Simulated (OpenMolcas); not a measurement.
# SF (Monosulfur monofluoride): a chain of runs

Aim: the energy (doublet SF, ROHF/ANO-R0), then the energy (doublet SF, CASSCF(11,7)/ANO-R1), then a single-point energy (doublet SF, CASPT2(11,7)/ANO-R1), then the energy (quartet SF, CASPT2(11,7)/ANO-R1) of FS. 

Program for the calculation: OpenMolcas 26.06.

### Step 1. The system as given

The species is SF (2 atoms), meant as a doublet with charge 0. SMILES: `F[S]`. Geometry: relaxed at GFN2-xTB.

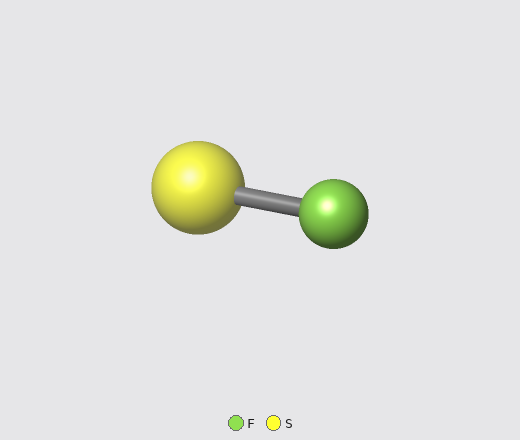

The structure, seen from a chosen angle (fluorine green, sulfur yellow).

### Step 2. A single-point energy at ROHF/ANO-R0 (sfX2C) (run 1)

step1.inp

```
&GATEWAY
COORD
2
angstrom
F        0.000000       0.000000       0.000000
S        0.000000       0.000000       1.626530
BASIS=ANO-R0
GROUP=NoSym
&SEWARD
&SCF
UHF
SPIN=2
PRORBITALS=0
&RASSCF
FILEORB=$Project.UnaOrb
SPIN=2
NACTEL=1 0 0
INACTIVE=12
RAS2=1
OUTORBITALS=Canonical
ORBLISTING=Nothing
```

Started as:

```console
$ export MOLCAS_MEM=1860
$ pymolcas step1.inp > step1.log
```

Standard output:

```text
--- Start Module: gateway ---
[...]
--- Stop Module: gateway /rc=_RC_ALL_IS_WELL_ ---
[...]
      Basis functions           14
[...]
--- Start Module: scf ---
[...]
       Convergence after  12 Iterations
[...]
::    Total SCF energy                               -497.9648859373
[...]
      Total spin, S                                     0.5033618606
[...]
--- Stop Module: scf /rc=_RC_ALL_IS_WELL_ ---
[...]
--- Start Module: rasscf ---
[...]
      Number of active orbitals                  1
[...]
      Spin quantum number                      0.5
[...]
      Active orbitals                            1
[...]
      Number of CSFs                             1
[...]
      Number of root(s) required                 1
[...]
      Convergence after  8 iterations
[...]
      printout of CI-coefficients larger than  0.05 for root  1
      energy=    -497.964275
      conf/sym  1     Coeff  Weight
             1  u   1.00000 1.00000
      Natural orbitals and occupation numbers for root  1
      sym 1:   1.000000
      ************************************************************************************************************************
      *                                                    Final results                                                     *
[...]
::    RASSCF root number  1 Total energy:   -497.96427509
[...]
      Total electronic charge=   25.000000
      Total            charge=   -0.000000
[...]
      Dipole Moment (debye):
      Origin of the operator (angstrom)=    0.0000    0.0000    1.0203
                   X=  3.6714E-13               Y=  3.6916E-13               Z=  2.3714E-01           Total=  2.3714E-01
      Quadrupole Moment (debye*angstrom):
[...]
--- Stop Module: rasscf /rc=_RC_ALL_IS_WELL_ ---
[...]
```

Run time: 5.1 s. Hardware: 1 thread of AMD EPYC 7R43 (Zen 3), shared host; peak memory 0.37 GiB.

### Step 3. The energy at CASSCF(11,7)/ANO-R1 (sfX2C, RICD fitting) (run 2)

step2.inp

```
&GATEWAY
 Coord
 2
 angstrom
 F        0.000000       0.000000       0.000000
 S        0.000000       0.000000       1.626530
 Basis
 ANO-R0
 Group
 NoSym

&SEWARD

&RASSCF
 FileOrb
 $CurrDir/step1.RasOrb
 Spin
 2
 Nactel
 11 0 0
 Inactive
 7
 Ras2
 7
 OrbListing
 Nothing
>>> COPY $Project.RunFile RUNFIL1
>>> COPY $Project.RasOrb INPORB

&GATEWAY
 Coord
 2
 angstrom
 F        0.000000       0.000000       0.000000
 S        0.000000       0.000000       1.626530
 Basis
 ANO-R1
 Group
 NoSym
 RICD

&SEWARD
>>> COPY $Project.RunFile RUNFIL2

&EXPBAS

&RASSCF
 FileOrb
 $Project.ExpOrb
 Spin
 2
 Nactel
 11 0 0
 Inactive
 7
 Ras2
 7
 OrbListing
 Nothing
 OrbAppear
 Compact
```

Started as:

```console
$ export MOLCAS_MEM=1860
$ pymolcas step2.inp > step2.log
```

Standard output:

```text
--- Start Module: gateway ---
[...]
--- Stop Module: gateway /rc=_RC_ALL_IS_WELL_ ---
[...]
      Basis functions           14
[...]
      Number of active orbitals                  7
[...]
      Spin quantum number                      0.5
[...]
      Active orbitals                            7
[...]
      Number of CSFs                           112
[...]
      Number of root(s) required                 1
[...]
      Convergence after  7 iterations
[...]
      printout of CI-coefficients larger than  0.05 for root  1
      energy=    -498.020081
      conf/sym  1111111     Coeff  Weight
             1  22222u0  -0.97305 0.94683
            46  22202u2  -0.14725 0.02168
            48  22ud22u  -0.09853 0.00971
            75  22uu22d  -0.12248 0.01500
      Natural orbitals and occupation numbers for root  1
      sym 1:   1.997104   1.999592   1.971622   1.926495   1.997566   1.027550   0.080071
      ************************************************************************************************************************
      *                                                    Final results                                                     *
[...]
::    RASSCF root number  1 Total energy:   -498.02008114
[...]
      Basis functions           32
[...]
--- Start Module: expbas ---
[...]
--- Stop Module: expbas /rc=_RC_ALL_IS_WELL_ ---
--- Start Module: rasscf ---
[...]
      Convergence after 13 iterations
[...]
      Natural orbitals and occupation numbers for root  1
      sym 1:   1.998478   1.999706   1.991947   1.962412   1.999497   1.007624   0.040336
      ************************************************************************************************************************
      *                                                    Final results                                                     *
[...]
::    RASSCF root number  1 Total energy:   -498.15574407
[...]
      Total electronic charge=   25.000000
      Total            charge=   -0.000000
[...]
      Dipole Moment (debye):
      Origin of the operator (angstrom)=    0.0000    0.0000    1.0203
                   X=  7.4258E-11               Y=  6.4912E-14               Z=  1.0887E+00           Total=  1.0887E+00
      Quadrupole Moment (debye*angstrom):
[...]
--- Stop Module: rasscf /rc=_RC_ALL_IS_WELL_ ---
[...]
```

Wall time 8.1 s (1 thread of AMD EPYC 7R43 (Zen 3), shared host); peak memory 0.37 GiB.

Run 3 isn't shown in full; the table further down has it.

### Step 4. The quartet: the energy at CASPT2(11,7)/ANO-R1 (sfX2C, RICD fitting, ipea shift 0.25 Eh, pt2 variant SS) (run 4)

step4.input

```
&GATEWAY
 COORD
 2
 angstrom
 F        0.000000       0.000000       0.000000
 S        0.000000       0.000000       1.626530
 BASIS
 ANO-R1
 GROUP
 NoSym
 RICD

&SEWARD

&RASSCF
 FILEORB
 $CurrDir/step2.RasOrb
 SPIN
 4
 NACTEL
 11 0 0
 INACTIVE
 7
 RAS2
 7
 ORBLISTING
 Nothing
 ORBAPPEAR
 Compact

&CASPT2
 IMAGINARY
 0.2
```

Started as:

```console
$ export MOLCAS_MEM=1860
$ pymolcas step4.input > step4.log
```

Standard output:

```text
--- Start Module: gateway ---
[...]
--- Stop Module: gateway /rc=_RC_ALL_IS_WELL_ ---
[...]
      Basis functions           32
[...]
--- Start Module: rasscf ---
[...]
      Number of active orbitals                  7
[...]
      Spin quantum number                      1.5
[...]
      Active orbitals                            7
[...]
      Number of CSFs                            35
[...]
      Number of root(s) required                 1
[...]
      Convergence after 15 iterations
[...]
      printout of CI-coefficients larger than  0.05 for root  1
      energy=    -498.039868
      conf/sym  1111111     Coeff  Weight
             1  2222uuu   0.99480 0.98962
            10  22uuu22   0.06219 0.00387
            15  2u2u2u2  -0.06219 0.00387
      Natural orbitals and occupation numbers for root  1
      sym 1:   1.999999   1.993492   1.993492   1.991772   1.006508   1.006508   1.008230
      ************************************************************************************************************************
      *                                                    Final results                                                     *
[...]
::    RASSCF root number  1 Total energy:   -498.03986804
[...]
      Total electronic charge=   25.000000
      Total            charge=   -0.000000
[...]
      Dipole Moment (debye):
      Origin of the operator (angstrom)=    0.0000    0.0000    1.0203
                   X=  3.1864E-09               Y=  2.6125E-09               Z=  1.4612E+00           Total=  1.4612E+00
      Quadrupole Moment (debye*angstrom):
[...]
--- Stop Module: rasscf /rc=_RC_ALL_IS_WELL_ ---
[...]
--- Start Module: caspt2 ---
[...]
      E2 (Variational):          -0.2888636289
      Total energy:            -498.3287316703
[...]
      Reference weight:           0.91812
[...]
::    CASPT2 Root  1     Total energy:   -498.32873167
[...]
--- Stop Module: caspt2 /rc=_RC_ALL_IS_WELL_ ---
[...]
```

Wall time 5.7 s (1 thread of AMD EPYC 7R43 (Zen 3), shared host); peak memory 0.084 GiB.

### Step 5. The series

| run | level | integral approximation | active rule | partner | energy (Eh) | dipole moment (D) of the reference | wall time |
| --- | --- | --- | --- | --- | --- | --- | --- |
| 1 | ROHF/ANO-R0 (sfX2C) | none | – | base | -497.964275 | 0.24 | 5.1 s |
| 2 | CASSCF(11,7)/ANO-R1 (sfX2C, RICD fitting) | RICD | frontier window | base | -498.155744 | 1.09 | 8.1 s |
| 3 | CASPT2(11,7)/ANO-R1 (sfX2C, RICD fitting, ipea shift 0.25 Eh, pt2 variant SS) | RICD | frontier window | base | -498.416453 | 1.09 | 4.8 s |
| 4 | CASPT2(11,7)/ANO-R1 (sfX2C, RICD fitting, ipea shift 0.25 Eh, pt2 variant SS) | RICD | frontier window | other spin | -498.328732 | 1.46 | 5.7 s |

### Step 6. What came out

| quantity | value |
| --- | --- |
| quartet: total energy | -498.32873 Eh |
| quartet: dipole moment (CASSCF density) | 1.46 D |
| vertical energy of the quartet above the doublet | 2.387 eV |

At this shape the quartet lies 2.39 eV (55 kcal/mol) above the doublet. In run 1 the basis is minimal, so the values are rough. All runs together took 24 s, the longest 8.1 s.
